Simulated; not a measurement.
# The potential across Pb(531)

A slab of Pb(531) between vacuum on both sides (PBE-D3(BJ), 10 × 10 k-points in the plane). The curve is the electrostatic potential energy of an electron, averaged over planes parallel to the surface; zero is the Fermi level.

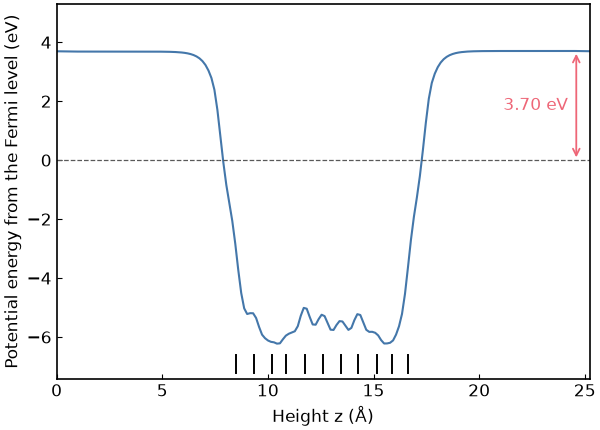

Away from the slab the potential is flat, and its height above the Fermi level is the work function: 3.70 eV on the upper face and 3.68 eV on the lower one. The ticks at the foot mark the 11 atomic layers, 8.2 Å from the first to the last. Near the lower face the layers keep the bulk's spacing, near the upper one they are relaxed. Near the atoms the curve depends on how their cores are smoothed; only its flat parts count here.

Unless a measurement is named, the values are calculated.

Run time: 3.2 min on 4 threads of Arm Neoverse V2, shared host (SCF and DOS, PBE-D3(BJ), Pb, 11 atoms, k-mesh 10×10×1, cutoff 420 eV).
